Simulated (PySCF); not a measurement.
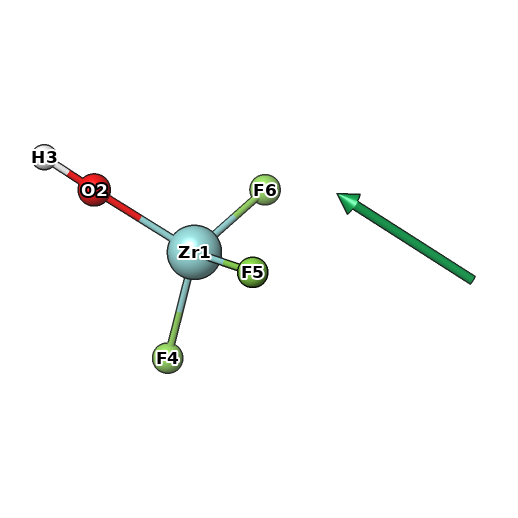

The arrow beside the molecule shows the direction of the dipole moment, from the negative to the positive end (its length means nothing). Charge 0, singlet. Computed geometry: PBE0-D3(BJ)/def2-SVP optimisation. No frequency run is at hand to confirm it as a minimum. Level of theory: B3LYP/pcSseg-1 (def2-TZVP on Zr), gas phase, core potentials on Zr (PySCF 2.14.0).

Q: Estimate the dipole moment.

A: 2.75 D; it points from the side of F4, F5, F6 to the side of H3 (the outermost atoms at the two ends).

Timing: the B3LYP/pcSseg-1 Zr:def2-TZVP NMR shielding run behind this (6 atoms in its input) needed 5.7 s (wall time) on one thread (processor not recorded).
